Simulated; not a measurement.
# ZrB₂/MoSe₂/TaC, plane by plane

A film of MoSe₂ between ZrB₂ and TaC, with empty space beyond the electrodes. The atoms were relaxed with PBE with D3(BJ) dispersion.

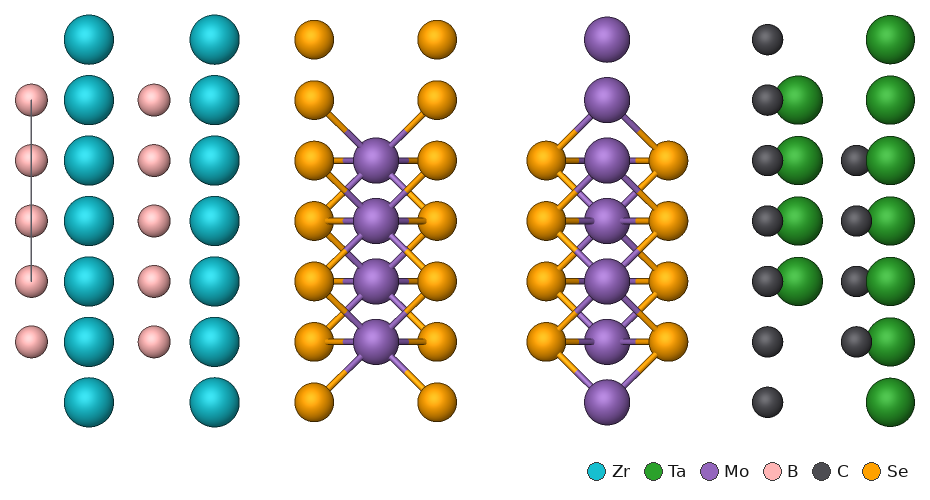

Left to right the picture shows four planes of ZrB₂, six planes that each hold Mo or Se, and four planes of TaC. From its first to its last plane the MoSe₂ film measures 9.67 Å. On both sides the electrode's nearest plane stands 2.72 Å away. To share one net in the plane, the materials are stretched (+) or compressed (−) along the interface: ZrB₂ by +3.8 % and TaC by +4.2 %.

```
plane  atoms  distance to the next (Å)
    1    2 B                      1.57
    2   1 Zr                      1.78
    3    2 B                      1.65
    4   1 Zr                      2.72
    5   1 Se                      1.69
    6   1 Mo                      1.67
    7   1 Se                      2.98
    8   1 Se                      1.66
    9   1 Mo                      1.67
   10   1 Se                      2.71
   11    1 C                      0.84
   12   1 Ta                      1.59
   13    1 C                      0.92
   14   1 Ta
```

Cost of the run (relaxation of atoms, PBE+D3(BJ), ZrTaB2MoCSe2, 16 atoms, k-mesh 8×8×1, cutoff 420 eV): 54 s of wall time on 4 threads of Intel Xeon Platinum 8375C at 2.90GHz (Ice Lake), shared host.
